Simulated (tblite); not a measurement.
# Geometry relaxation of C₅H₁₂S₂Si (part 2 of 2)

C₅H₁₂S₂Si, SMILES CSC1([SiH2]S)CCC1; GFN2-xTB geometry optimisation, gas phase (tblite 0.8.0). It belongs to a series of runs on one base structure; here: constitutional isomer.

Geometry of the input (Å):
```
C  2.6191  0.4325  -0.0451
S  1.3198  0.3239  -1.3209
C  -0.1308  -0.0330  -0.2321
Si -0.8044  1.5311  0.7273
S  -1.3167  3.0790  -0.6413
C  -1.2433  -0.7811  -1.0530
C  -1.3878  -1.7530  0.1303
C  0.0258  -1.3261  0.6005
H  3.5771  0.6104  -0.5324
H  2.6828  -0.4943  0.5308
H  2.4158  1.2646  0.6364
H  0.2407  2.0373  1.6550
H  -2.0119  1.1789  1.5443
H  -0.1949  2.9853  -1.3888
H  -2.1516  -0.2200  -1.3057
H  -0.8941  -1.2824  -1.9504
H  -1.4973  -2.8070  -0.1312
H  -2.1886  -1.4931  0.8343
H  0.7946  -2.0216  0.2533
H  0.1406  -1.2205  1.6856
```

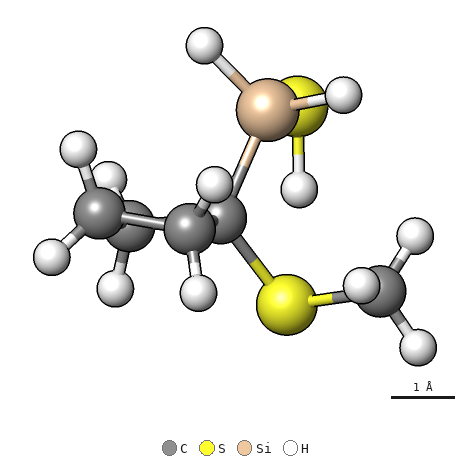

Figure 1. The geometry at step 82 of the log (ball-and-stick view, seen at a tilt).

Trajectory as extended XYZ, continued
```
20
Properties=species:S:1:pos:R:3:forces:R:3 step=55 energy=-681.68651
C     2.6106    0.4901   -0.0242   -0.0010   0.0030   0.0050
S     1.3013    0.3479   -1.2677   -0.0230  -0.0130  -0.0220
C    -0.1489   -0.0405   -0.2061    0.0080  -0.0020  -0.0070
Si   -0.7282    1.4868    0.7750   -0.0010  -0.0070  -0.0050
S    -1.0938    3.0748   -0.6093   -0.0030   0.0100  -0.0110
C    -1.2840   -0.7116   -1.0011   -0.0020   0.0110   0.0040
C    -1.3735   -1.7822    0.0923    0.0030  -0.0020  -0.0030
C    -0.0139   -1.3211    0.6311   -0.0050   0.0040   0.0080
H     3.5370    0.6128   -0.5760    0.0110   0.0020   0.0120
H     2.6455   -0.4196    0.5675    0.0140  -0.0050   0.0120
H     2.4359    1.3533    0.6103    0.0060   0.0230  -0.0050
H     0.2853    1.8975    1.7446    0.0050  -0.0130   0.0020
H    -1.9984    1.2047    1.4272   -0.0010  -0.0080   0.0050
H    -0.3263    2.5960   -1.5790    0.0100  -0.0020   0.0070
H    -2.1748   -0.1114   -1.1785   -0.0120   0.0020  -0.0010
H    -0.9348   -1.1107   -1.9525    0.0020   0.0000   0.0050
H    -1.4255   -2.8128   -0.2506   -0.0110  -0.0100   0.0040
H    -2.1838   -1.5958    0.7942    0.0030  -0.0060  -0.0050
H     0.7991   -1.9625    0.2911   -0.0090   0.0140  -0.0110
H     0.0660   -1.1850    1.7087    0.0050   0.0010   0.0080
20
Properties=species:S:1:pos:R:3:forces:R:3 step=59 energy=-681.68715
C     2.6098    0.5044   -0.0258    0.0070   0.0020   0.0060
S     1.2986    0.3406   -1.2681    0.0300  -0.0080   0.0220
C    -0.1485   -0.0444   -0.2023   -0.0230   0.0020  -0.0040
Si   -0.7235    1.4842    0.7790   -0.0050   0.0060   0.0000
S    -1.0728    3.0697   -0.6140   -0.0080   0.0110   0.0150
C    -1.2877   -0.7088   -0.9971   -0.0130  -0.0170  -0.0140
C    -1.3768   -1.7865    0.0888   -0.0080   0.0050   0.0110
C    -0.0176   -1.3286    0.6301    0.0060   0.0050  -0.0010
H     3.5376    0.6171   -0.5778   -0.0020  -0.0090  -0.0040
H     2.6455   -0.3948    0.5827    0.0000   0.0040  -0.0030
H     2.4414    1.3794    0.5950   -0.0240   0.0090  -0.0220
H     0.2866    1.8878    1.7560   -0.0020  -0.0130  -0.0110
H    -1.9995    1.2112    1.4253    0.0090  -0.0100  -0.0030
H    -0.3130    2.5772   -1.5825    0.0180  -0.0070   0.0020
H    -2.1801   -0.1089   -1.1679    0.0030   0.0100  -0.0070
H    -0.9423   -1.1061   -1.9500    0.0050   0.0130  -0.0200
H    -1.4315   -2.8158   -0.2595   -0.0040   0.0120   0.0100
H    -2.1859   -1.6010    0.7914   -0.0160  -0.0160   0.0130
H     0.7933   -1.9691    0.2851    0.0160   0.0040   0.0020
H     0.0615   -1.1971    1.7082    0.0120  -0.0030   0.0080
20
Properties=species:S:1:pos:R:3:forces:R:3 step=64 energy=-681.68840
C     2.6106    0.5294   -0.0261   -0.0050  -0.0040  -0.0050
S     1.3004    0.3231   -1.2628   -0.0200  -0.0060  -0.0210
C    -0.1532   -0.0539   -0.1985    0.0280  -0.0010  -0.0030
Si   -0.7189    1.4796    0.7807   -0.0040  -0.0200   0.0020
S    -1.0537    3.0614   -0.6196    0.0100   0.0060   0.0120
C    -1.2961   -0.7119   -0.9949    0.0180   0.0180   0.0070
C    -1.3874   -1.7920    0.0893    0.0010   0.0040  -0.0050
C    -0.0233   -1.3426    0.6275   -0.0060   0.0030  -0.0010
H     3.5382    0.6220   -0.5823   -0.0020  -0.0040  -0.0090
H     2.6470   -0.3501    0.6099   -0.0090   0.0130   0.0220
H     2.4417    1.4275    0.5606   -0.0160  -0.0080  -0.0010
H     0.2900    1.8707    1.7636    0.0030  -0.0010  -0.0110
H    -1.9984    1.2160    1.4218   -0.0080  -0.0100   0.0030
H    -0.2697    2.5698   -1.5703    0.0050   0.0010   0.0070
H    -2.1858   -0.1063   -1.1617    0.0110  -0.0020  -0.0060
H    -0.9513   -1.1027   -1.9513   -0.0110  -0.0050   0.0050
H    -1.4505   -2.8193   -0.2625    0.0120  -0.0050   0.0040
H    -2.1951   -1.6077    0.7947    0.0060   0.0070   0.0030
H     0.7855   -1.9812    0.2719   -0.0090   0.0060   0.0080
H     0.0649   -1.2212    1.7067   -0.0050   0.0100  -0.0110
20
Properties=species:S:1:pos:R:3:forces:R:3 step=68 energy=-681.68901
C     2.6085    0.5423   -0.0290   -0.0160  -0.0010  -0.0060
S     1.2994    0.3120   -1.2643    0.0170  -0.0070  -0.0060
C    -0.1504   -0.0589   -0.1965   -0.0280  -0.0020  -0.0120
Si   -0.7178    1.4730    0.7825    0.0040   0.0070   0.0050
S    -1.0382    3.0579   -0.6183    0.0150  -0.0020   0.0070
C    -1.2967   -0.7107   -0.9923   -0.0220  -0.0220  -0.0130
C    -1.3926   -1.7936    0.0889    0.0130  -0.0020   0.0050
C    -0.0269   -1.3497    0.6261    0.0180   0.0030   0.0050
H     3.5367    0.6231   -0.5866   -0.0110  -0.0020   0.0100
H     2.6438   -0.3209    0.6293   -0.0120  -0.0030  -0.0060
H     2.4361    1.4514    0.5392   -0.0030   0.0090  -0.0120
H     0.2926    1.8615    1.7643    0.0030  -0.0010   0.0070
H    -2.0005    1.2156    1.4200    0.0000  -0.0110  -0.0030
H    -0.2450    2.5649   -1.5616   -0.0040   0.0050   0.0120
H    -2.1852   -0.1041   -1.1591   -0.0010   0.0230   0.0040
H    -0.9572   -1.1017   -1.9501    0.0090  -0.0120  -0.0040
H    -1.4572   -2.8208   -0.2640    0.0050   0.0080  -0.0020
H    -2.1985   -1.6099    0.7970    0.0100   0.0110  -0.0120
H     0.7796   -1.9876    0.2667    0.0110  -0.0220   0.0020
H     0.0645   -1.2333    1.7047   -0.0070   0.0200   0.0200
20
Properties=species:S:1:pos:R:3:forces:R:3 step=73 energy=-681.69009
C     2.5999    0.5602   -0.0333    0.0050   0.0090   0.0080
S     1.3009    0.2920   -1.2696   -0.0260  -0.0010  -0.0030
C    -0.1512   -0.0664   -0.1997    0.0310   0.0010   0.0020
Si   -0.7141    1.4638    0.7869    0.0180  -0.0100   0.0020
S    -1.0051    3.0561   -0.6100    0.0060   0.0130  -0.0080
C    -1.3028   -0.7122   -0.9928    0.0260   0.0180   0.0040
C    -1.3952   -1.7961    0.0878   -0.0130   0.0040  -0.0090
C    -0.0278   -1.3565    0.6251   -0.0160   0.0000  -0.0050
H     3.5309    0.6224   -0.5880    0.0090  -0.0030   0.0090
H     2.6324   -0.2795    0.6552   -0.0240  -0.0030  -0.0190
H     2.4253    1.4887    0.5022   -0.0030   0.0080  -0.0090
H     0.2965    1.8435    1.7719   -0.0060  -0.0090   0.0180
H    -2.0020    1.2089    1.4170    0.0200  -0.0040  -0.0150
H    -0.2153    2.5503   -1.5497   -0.0070   0.0090   0.0090
H    -2.1849   -0.0929   -1.1524    0.0000  -0.0380  -0.0010
H    -0.9684   -1.1025   -1.9529   -0.0060  -0.0020   0.0010
H    -1.4605   -2.8216   -0.2682   -0.0080  -0.0080   0.0030
H    -2.1995   -1.6108    0.7962   -0.0100  -0.0050   0.0090
H     0.7756   -2.0004    0.2666   -0.0020   0.0170   0.0240
H     0.0601   -1.2365    1.7047    0.0050   0.0040  -0.0200
20
Properties=species:S:1:pos:R:3:forces:R:3 step=78 energy=-681.69162
C     2.5845    0.5962   -0.0424   -0.0020  -0.0180  -0.0520
S     1.2999    0.2629   -1.2792    0.0360   0.0250  -0.0420
C    -0.1443   -0.0781   -0.2031   -0.0350  -0.0030  -0.0040
Si   -0.6962    1.4488    0.7933    0.0060   0.0270  -0.0190
S    -0.9388    3.0582   -0.5948   -0.0070  -0.0010   0.0410
C    -1.3057   -0.7104   -0.9913   -0.0370  -0.0390   0.0030
C    -1.4032   -1.7998    0.0831    0.0240  -0.0150   0.0290
C    -0.0348   -1.3671    0.6235    0.0240   0.0040   0.0210
H     3.5256    0.6201   -0.5818    0.0200   0.0010  -0.0130
H     2.5961   -0.2081    0.6860   -0.0110   0.0030   0.0370
H     2.4075    1.5555    0.4334   -0.0070   0.0100   0.0240
H     0.3021    1.8014    1.7991    0.0060  -0.0020   0.0290
H    -1.9940    1.1946    1.4008   -0.0040   0.0040  -0.0050
H    -0.1738    2.5187   -1.5342    0.0150   0.0080  -0.0320
H    -2.1866   -0.0878   -1.1363   -0.0230   0.0110  -0.0210
H    -0.9890   -1.0996   -1.9576    0.0220   0.0070   0.0000
H    -1.4692   -2.8236   -0.2784   -0.0110   0.0050   0.0040
H    -2.2061   -1.6182    0.7950   -0.0010  -0.0060  -0.0190
H     0.7709   -2.0151    0.2807    0.0010  -0.0110  -0.0200
H     0.0498   -1.2377    1.7010   -0.0170  -0.0090   0.0380
20
Properties=species:S:1:pos:R:3:forces:R:3 step=82 energy=-681.69283
C     2.5777    0.6103   -0.0515    0.0010   0.0010   0.0180
S     1.3012    0.2535   -1.2900   -0.0170  -0.0020   0.0250
C    -0.1436   -0.0841   -0.2061   -0.0020   0.0050  -0.0010
Si   -0.6855    1.4445    0.7948   -0.0010  -0.0140   0.0180
S    -0.9125    3.0606   -0.5839    0.0010   0.0250   0.0080
C    -1.3093   -0.7152   -0.9904    0.0060   0.0080  -0.0070
C    -1.4048   -1.8034    0.0851   -0.0080   0.0020  -0.0110
C    -0.0355   -1.3720    0.6252   -0.0050   0.0010  -0.0090
H     3.5261    0.6187   -0.5801   -0.0140  -0.0030   0.0050
H     2.5759   -0.1744    0.7004    0.0030   0.0170  -0.0180
H     2.3977    1.5810    0.4036    0.0110  -0.0180  -0.0170
H     0.3024    1.7870    1.8162   -0.0010  -0.0130   0.0000
H    -1.9883    1.1901    1.3921   -0.0070   0.0090  -0.0040
H    -0.1516    2.5180   -1.5259    0.0080   0.0120  -0.0260
H    -2.1898   -0.0910   -1.1370    0.0020  -0.0040  -0.0010
H    -0.9912   -1.1016   -1.9576    0.0090  -0.0110   0.0060
H    -1.4772   -2.8256   -0.2789    0.0140  -0.0130   0.0120
H    -2.2099   -1.6200    0.7934    0.0030  -0.0010   0.0110
H     0.7683   -2.0235    0.2834   -0.0010   0.0020  -0.0050
H     0.0449   -1.2420    1.7040   -0.0020  -0.0030  -0.0050
20
Properties=species:S:1:pos:R:3:forces:R:3 step=87 energy=-681.69356
C     2.5668    0.6395   -0.0606    0.0010   0.0010  -0.0140
S     1.2982    0.2324   -1.2908   -0.0060   0.0000  -0.0200
C    -0.1450   -0.0961   -0.2050    0.0070  -0.0050   0.0050
Si   -0.6754    1.4329    0.7998   -0.0140   0.0130  -0.0140
S    -0.8700    3.0633   -0.5705    0.0270  -0.0040  -0.0010
C    -1.3136   -0.7212   -0.9895    0.0040  -0.0080   0.0070
C    -1.4142   -1.8098    0.0854    0.0070  -0.0070   0.0100
C    -0.0414   -1.3867    0.6232   -0.0040   0.0000   0.0060
H     3.5201    0.6178   -0.5783    0.0080  -0.0080  -0.0170
H     2.5529   -0.1064    0.7267    0.0030  -0.0360   0.0280
H     2.3892    1.6306    0.3443   -0.0010   0.0430   0.0160
H     0.3057    1.7575    1.8332    0.0040  -0.0130   0.0020
H    -1.9875    1.1896    1.3797   -0.0160   0.0130   0.0020
H    -0.0987    2.5277   -1.5113   -0.0200   0.0140   0.0140
H    -2.1912   -0.0930   -1.1365    0.0030  -0.0080  -0.0070
H    -0.9944   -1.1104   -1.9550   -0.0020  -0.0050  -0.0050
H    -1.4907   -2.8331   -0.2752   -0.0010   0.0020  -0.0010
H    -2.2152   -1.6215    0.7975    0.0000  -0.0040  -0.0030
H     0.7587   -2.0410    0.2775   -0.0060   0.0110   0.0000
H     0.0406   -1.2613    1.7025    0.0060   0.0010  -0.0070
20
Properties=species:S:1:pos:R:3:forces:R:3 step=91 energy=-681.69434
C     2.5667    0.6293   -0.0610    0.0010   0.0010   0.0150
S     1.2938    0.2402   -1.2936    0.0200   0.0020  -0.0010
C    -0.1473   -0.0913   -0.2062    0.0010   0.0010  -0.0170
Si   -0.6789    1.4371    0.7993   -0.0030  -0.0070  -0.0030
S    -0.8658    3.0755   -0.5605    0.0040   0.0300  -0.0060
C    -1.3103   -0.7250   -0.9924   -0.0070  -0.0050   0.0080
C    -1.4088   -1.8094    0.0870   -0.0110  -0.0100   0.0050
C    -0.0398   -1.3786    0.6257    0.0040  -0.0010  -0.0060
H     3.5202    0.6108   -0.5799   -0.0190  -0.0020  -0.0070
H     2.5516   -0.1285    0.7173    0.0030   0.0140  -0.0070
H     2.3907    1.6174    0.3563    0.0140  -0.0130   0.0010
H     0.3027    1.7527    1.8360   -0.0070  -0.0120  -0.0090
H    -1.9924    1.1960    1.3786   -0.0080   0.0120  -0.0040
H    -0.1206    2.5417   -1.5218   -0.0050  -0.0070   0.0180
H    -2.1899   -0.1012   -1.1451   -0.0010  -0.0090  -0.0060
H    -0.9863   -1.1173   -1.9559   -0.0050   0.0060   0.0190
H    -1.4810   -2.8345   -0.2680    0.0040  -0.0140  -0.0160
H    -2.2117   -1.6235    0.7968   -0.0160   0.0150   0.0060
H     0.7615   -2.0305    0.2800    0.0170   0.0000   0.0090
H     0.0404   -1.2504    1.7044    0.0130  -0.0010   0.0020
20
Properties=species:S:1:pos:R:3:forces:R:3 step=96 energy=-681.69531
C     2.5600    0.6416   -0.0652    0.0030  -0.0020  -0.0060
S     1.2925    0.2338   -1.2971   -0.0190   0.0030   0.0050
C    -0.1515   -0.0961   -0.2114    0.0090  -0.0040   0.0050
Si   -0.6784    1.4321    0.7968   -0.0110   0.0120  -0.0130
S    -0.8264    3.0977   -0.5384    0.0080  -0.0130   0.0140
C    -1.3136   -0.7350   -0.9931    0.0050   0.0050  -0.0030
C    -1.4114   -1.8157    0.0903    0.0170   0.0060   0.0030
C    -0.0410   -1.3807    0.6256    0.0000   0.0030   0.0050
H     3.5127    0.6024   -0.5834    0.0120   0.0010   0.0030
H     2.5366   -0.0981    0.7295    0.0030   0.0040  -0.0030
H     2.3936    1.6406    0.3290   -0.0010  -0.0080   0.0000
H     0.2998    1.7134    1.8460    0.0010   0.0060  -0.0010
H    -2.0000    1.2080    1.3653   -0.0040   0.0070  -0.0150
H    -0.1074    2.5563   -1.5150   -0.0010  -0.0070   0.0180
H    -2.1925   -0.1124   -1.1523   -0.0160  -0.0050   0.0100
H    -0.9878   -1.1303   -1.9536    0.0050  -0.0150  -0.0120
H    -1.4805   -2.8426   -0.2626   -0.0090   0.0150   0.0050
H    -2.2154   -1.6249    0.7988    0.0140  -0.0110  -0.0060
H     0.7637   -2.0315    0.2838   -0.0120   0.0040  -0.0010
H     0.0419   -1.2478    1.7040   -0.0030  -0.0010  -0.0080
20
Properties=species:S:1:pos:R:3:forces:R:3 step=100 energy=-681.69559
C     2.5581    0.6429   -0.0681    0.0040  -0.0010   0.0000
S     1.2891    0.2335   -1.2982    0.0080   0.0080  -0.0020
C    -0.1522   -0.0958   -0.2110   -0.0080   0.0040  -0.0020
Si   -0.6791    1.4330    0.7962    0.0010  -0.0050   0.0120
S    -0.8103    3.1057   -0.5287    0.0000   0.0050  -0.0010
C    -1.3131   -0.7366   -0.9934   -0.0030  -0.0060  -0.0010
C    -1.4093   -1.8163    0.0907   -0.0070  -0.0040  -0.0020
C    -0.0405   -1.3798    0.6266    0.0000   0.0000  -0.0030
H     3.5116    0.5992   -0.5849    0.0030   0.0020   0.0030
H     2.5319   -0.0928    0.7302    0.0040  -0.0030  -0.0060
H     2.3936    1.6434    0.3229    0.0000  -0.0020  -0.0050
H     0.2969    1.7058    1.8498   -0.0010   0.0050   0.0020
H    -2.0040    1.2146    1.3581   -0.0120   0.0010  -0.0090
H    -0.1101    2.5547   -1.5129    0.0080  -0.0060   0.0060
H    -2.1952   -0.1180   -1.1528    0.0060  -0.0030   0.0000
H    -0.9848   -1.1348   -1.9527   -0.0080   0.0060   0.0000
H    -1.4791   -2.8424   -0.2625    0.0020  -0.0090   0.0010
H    -2.2142   -1.6277    0.7979    0.0020   0.0030   0.0090
H     0.7641   -2.0301    0.2850    0.0020   0.0000  -0.0040
H     0.0414   -1.2477    1.7048   -0.0010   0.0060   0.0040
20
Properties=species:S:1:pos:R:3:forces:R:3 step=105 energy=-681.69579
C     2.5585    0.6480   -0.0700   -0.0020   0.0010  -0.0020
S     1.2888    0.2332   -1.2982   -0.0040  -0.0030  -0.0020
C    -0.1543   -0.0975   -0.2117    0.0060   0.0000   0.0010
Si   -0.6800    1.4311    0.7976   -0.0050   0.0000  -0.0030
S    -0.7997    3.1082   -0.5237    0.0050  -0.0060  -0.0020
C    -1.3151   -0.7397   -0.9935   -0.0010   0.0060   0.0040
C    -1.4108   -1.8189    0.0912    0.0040   0.0020   0.0040
C    -0.0414   -1.3818    0.6257    0.0020   0.0010  -0.0010
H     3.5126    0.5995   -0.5853   -0.0020   0.0010  -0.0030
H     2.5316   -0.0816    0.7336   -0.0020  -0.0060  -0.0050
H     2.3948    1.6517    0.3127    0.0010   0.0020   0.0040
H     0.2956    1.6997    1.8528   -0.0070   0.0000   0.0060
H    -2.0103    1.2193    1.3495   -0.0030  -0.0040  -0.0020
H    -0.0986    2.5523   -1.5045    0.0080   0.0010   0.0000
H    -2.1970   -0.1210   -1.1516   -0.0060   0.0040  -0.0010
H    -0.9888   -1.1367   -1.9538    0.0010   0.0000   0.0030
H    -1.4821   -2.8455   -0.2613    0.0050   0.0020   0.0060
H    -2.2133   -1.6288    0.8009   -0.0030   0.0000  -0.0030
H     0.7628   -2.0319    0.2826    0.0030   0.0030   0.0010
H     0.0416   -1.2486    1.7039    0.0000  -0.0030  -0.0050
```

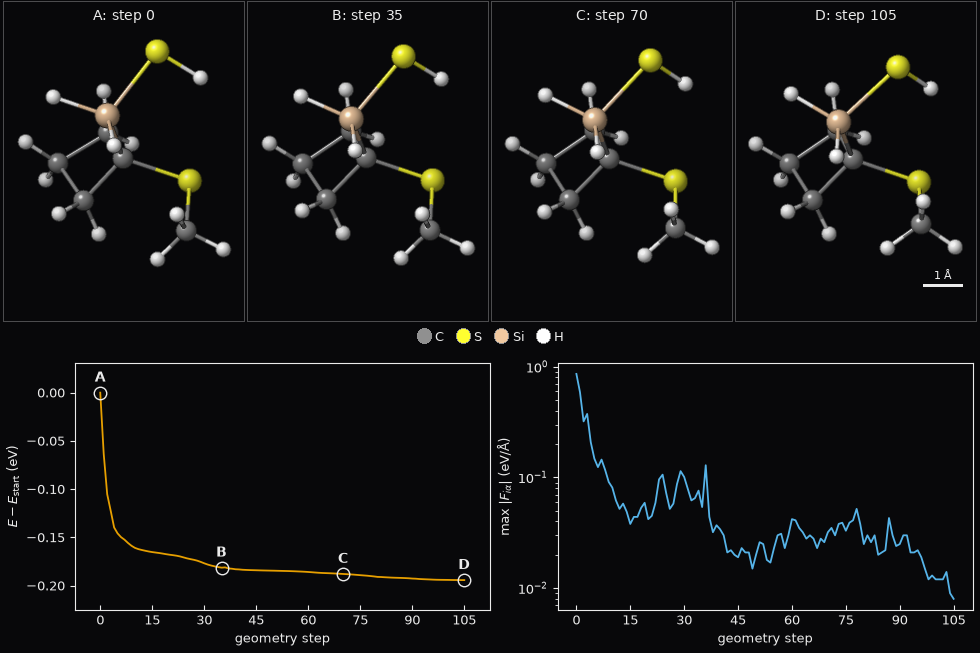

Figure 2. Frames of the relaxation (ball-and-stick view, seen at a tilt) above the curves, on which the letters mark them (steps are counted from 0).

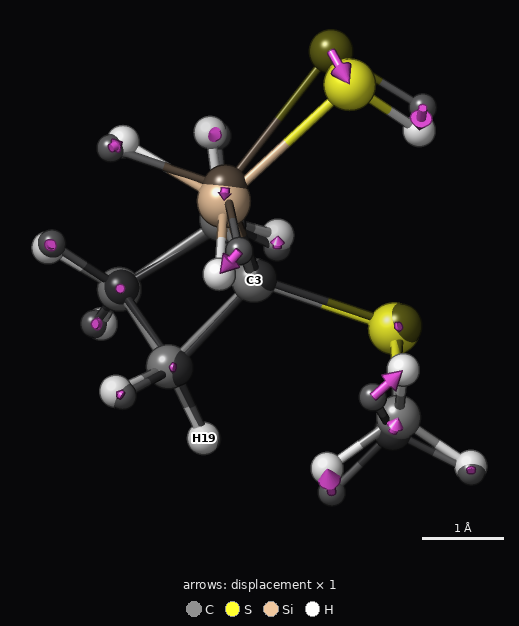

Figure 3. Start (faint) and end (solid) with the displacements as pink arrows, at true length (ball-and-stick view, seen at a tilt). The two geometries are laid on each other by the best rigid fit. Over 105 geometry steps the energy falls by 0.194 eV. Largest force component: 0.86 eV/Å at the start, 0.008 eV/Å at the end. The largest move after the best rigid fit is that of S5, 0.52 Å. Largest moves by element: S 0.52 Å, H 0.51 Å, C 0.23 Å, Si 0.17 Å. Among the contacts that change: C3–Si4 1.955 → 1.906 Å, Si4–H13 1.500 → 1.456 Å, C3–C6 1.572 → 1.540 Å, Si4–H12 1.486 → 1.462 Å. Among the angles that change: H12–Si4–H13 107.8° → 111.3°, C3–C8–H19 115.6° → 112.4°, C3–C6–H16 115.1° → 112.0°. (Atoms are counted from 1 in the order of the input.)

Summary

| quantity | value |
| --- | --- |
| outcome | converged |
| total energy | −681.6958 eV |
| hardware | 1 CPU thread, shared host |
| wall time | 1.8 s |
| peak memory | 0.18 GiB |

Hardware: one thread of Arm Neoverse N1. The machine was shared with other jobs.
